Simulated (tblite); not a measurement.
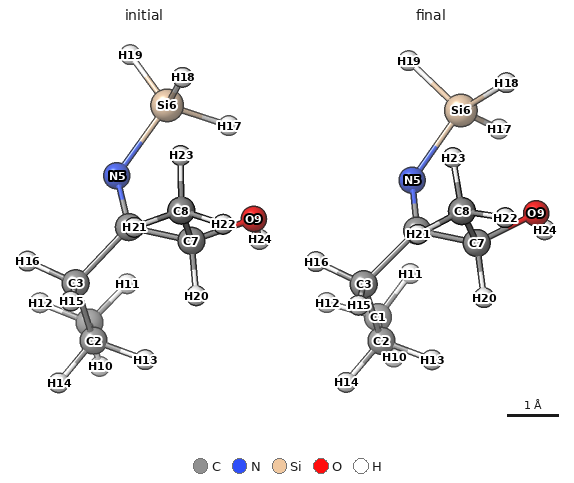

The structure of C6H15NOSi before (left) and after (right) a relaxation, at one scale.

A ball-and-stick model, seen from a free direction.

Method: tblite, GFN2-xTB geometry optimisation, gas phase. 

Q: Summarise the run.

A: The atom that moves furthest after the best rigid fit is an H atom (0.86 Å). By element the largest moves are H 0.86 Å, Si 0.20 Å, N 0.20 Å, O 0.18 Å, C 0.14 Å. Some distances before and after: C–N 1.287 → 1.251 Å, C–C 1.537 → 1.503 Å, C–C 1.507 → 1.537 Å, C–C 1.554 → 1.524 Å. Bond angles that change, for instance: N–Si–H 109.7° → 121.4°, C–N–Si 126.0° → 135.3°, N–Si–H 108.4° → 100.6°. Among other motions, groups turn about N–Si by about 25°. Over 119 geometry steps the energy falls by 0.313 eV.

The GFN2-xTB geometry optimisation behind this (24 atoms in its input) needed 1.9 s (wall time) on one thread of Arm Neoverse N1, with a peak memory of 0.18 GiB. The host was shared with other jobs, which can slow a run.
